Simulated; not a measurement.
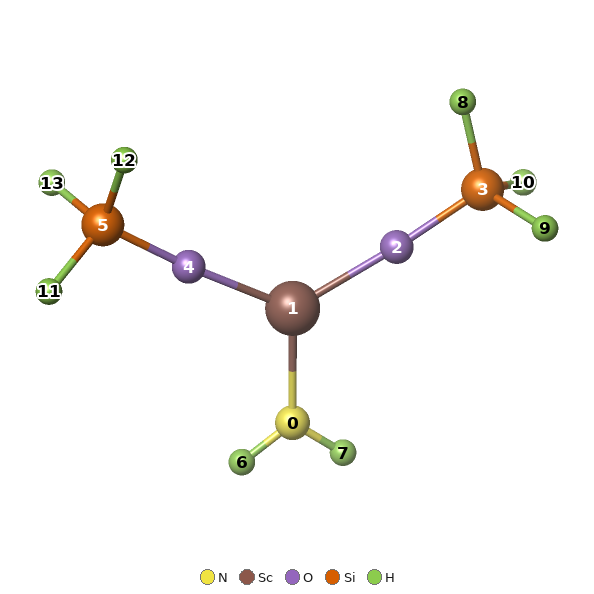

The structure as it stands in the input. Atoms are numbered from 0, in the order of the input.

The calculation was set up as follows.

```yaml
crystal:
  periodic: [false, false, false]
  atoms:
    - {symbol: N, position_ang: [-1.715397, -2.084573, 0.238008]}
    - {symbol: Sc, position_ang: [-0.464726, -0.565944, 0.064918]}
    - {symbol: O, position_ang: [1.366731, -0.952638, -0.251536]}
    - {symbol: Si, position_ang: [2.957299, -1.173759, -0.512894]}
    - {symbol: O, position_ang: [-1.171239, 1.188676, 0.225287]}
    - {symbol: Si, position_ang: [-1.675052, 2.731785, 0.335138]}
    - {symbol: H, position_ang: [-2.711579, -2.023127, 0.407308]}
    - {symbol: H, position_ang: [-1.479183, -3.066947, 0.174603]}
    - {symbol: H, position_ang: [3.634496, 0.122351, -0.797265]}
    - {symbol: H, position_ang: [3.601679, -1.785854, 0.682527]}
    - {symbol: H, position_ang: [3.174684, -2.077848, -1.676617]}
    - {symbol: H, position_ang: [-2.774065, 2.854316, 1.333205]}
    - {symbol: H, position_ang: [-0.560387, 3.624680, 0.758634]}
    - {symbol: H, position_ang: [-2.183262, 3.208882, -0.981327]}
basis:
  gaussian: {orbitals: "6-31G*"}
hamiltonian: {xc: {name: r2SCAN}, dispersion: rvv10}
md: {timestep: 1 fs, n_steps: 20, ensemble: nvt_langevin, temperature: 700, initial_velocities: maxwell_boltzmann, friction: 0.01, seed: 795}
```

It was started with:

```sh
dft run in.yaml --threads 2 --pin off --events-out ev --progress --plain --max-ram 32768MiB --backend cpu
```

Result (its end):

```
mean field -42164.51162579 eV, -1549.5172221153 hartree, gradient 2.7e-5 eV, S^2 0.000000; 1 other end points of the search recorded, 0 dependent functions left out
the calculation of the forces begins
reference -42164.51165301 eV, -1549.5172231158 hartree; 40, 40 occupied and 95, 95 virtual orbitals, 1645 factors
md step    20: t =    20.00 fs  T =   490.2 K  F+E_penalty+E_count = -42164.51162579 eV  E_kin = 0.887095 eV  (31 SCF iters)
Total energy: -42164.51165301 eV, -1549.5172231158 hartree
Atom 0 at    -1.841995    -2.085357     0.136764 Å, force    -0.793007     0.013380    -0.428416 eV/Å
Atom 1 at    -0.513475    -0.627264     0.022063 Å, force     0.267164     0.862314     0.080897 eV/Å
Atom 2 at     1.341779    -0.753881    -0.390974 Å, force     1.540297    -0.696312     0.423940 eV/Å
Atom 3 at     2.970334    -1.222942    -0.529286 Å, force    -1.574568    -0.374269    -1.327193 eV/Å
Atom 4 at    -1.121628     1.149761     0.298449 Å, force    -0.434302     0.905085    -0.253130 eV/Å
Atom 5 at    -1.659323     2.748213     0.474414 Å, force     0.436014    -2.041075    -0.206524 eV/Å
Atom 6 at    -2.842922    -1.905522    -0.080016 Å, force     0.691271    -0.096008     0.351461 eV/Å
Atom 7 at    -1.746240    -3.097531     0.164706 Å, force     0.067393    -0.070236     0.006582 eV/Å
Atom 8 at     3.956516    -0.159015    -0.280754 Å, force     0.011803     0.448237    -0.026534 eV/Å
Atom 9 at     3.462450    -2.359877     0.276388 Å, force    -0.301195    -0.170768     0.587236 eV/Å
Atom 10 at     3.105903    -1.819437    -1.932854 Å, force     0.129477     0.521828     0.431419 eV/Å
Atom 11 at    -2.617031     2.685766     1.589987 Å, force    -0.054278     0.414154     0.467761 eV/Å
Atom 12 at    -0.497877     3.639993     0.608896 Å, force     0.196675     0.302181     0.356504 eV/Å
Atom 13 at    -2.420688     3.281422    -0.665920 Å, force    -0.182745    -0.018511    -0.464003 eV/Å
Dipole moment:    -0.263921    -0.218904     0.051690 e Å
```

Self-consistency was reached.

Run time: the calculation behind this (14 atoms in its input) needed 3.3 min of wall time on 2 threads of AMD EPYC 7R13. The host was shared, and the program was a development build.
